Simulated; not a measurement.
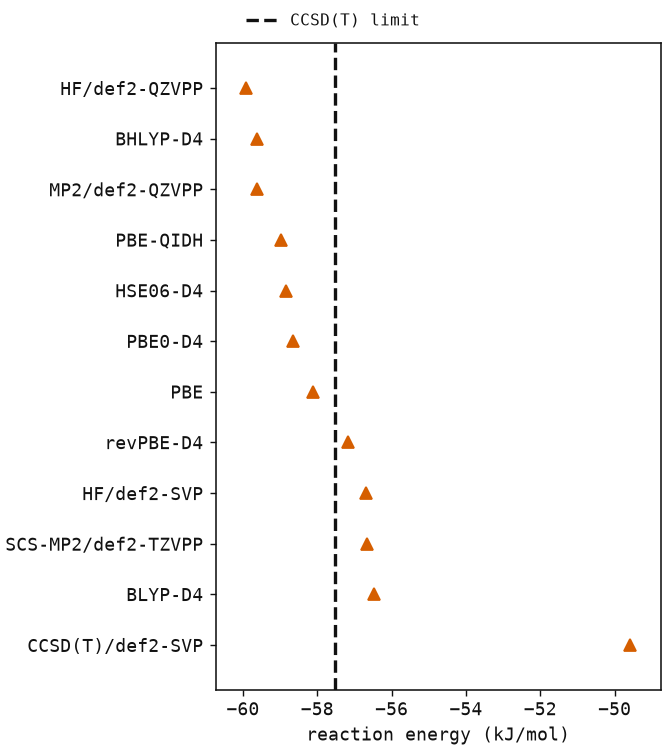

Electronic reaction energy of C₂H₁₀BNSi (CB(N)C[SiH3]) + SiH₄SO₂ (O[SiH](O)S) → Si₂H₆SO₂ (O[SiH](O)S[SiH3]) + C₂H₈BN (CB(C)N) (SMILES in brackets) at several levels (functionals in def2-TZVPP unless a basis is named), isolated molecules at PBE0-D4 triple-zeta geometries, minima by their frequencies, no zero-point or thermal terms. The line is frozen-core CCSD(T) at the basis limit (MP2 extrapolated from triple and quadruple zeta, plus CCSD(T) less MP2 in a smaller set). PBE-QIDH holds a correlation term that converges slowly with the basis, so part of the distance to the limit is basis error. No dispersion term is added to PBE-QIDH and PBE. The distance of MP2/def2-QZVPP, HF/def2-SVP, SCS-MP2/def2-TZVPP and CCSD(T)/def2-SVP to the limit includes basis error.

Q: What range do the values span, the line included?

A: From −59.9 kJ/mol (HF/def2-QZVPP) to −49.6 kJ/mol (CCSD(T)/def2-SVP).

Q: Which level comes closest to the line (CCSD(T) limit), and which misses most?

A: Closest revPBE-D4 (−57.2 kJ/mol), against −57.5 kJ/mol; farthest CCSD(T)/def2-SVP (−49.6 kJ/mol).

Note: one conformer of each flexible molecule.
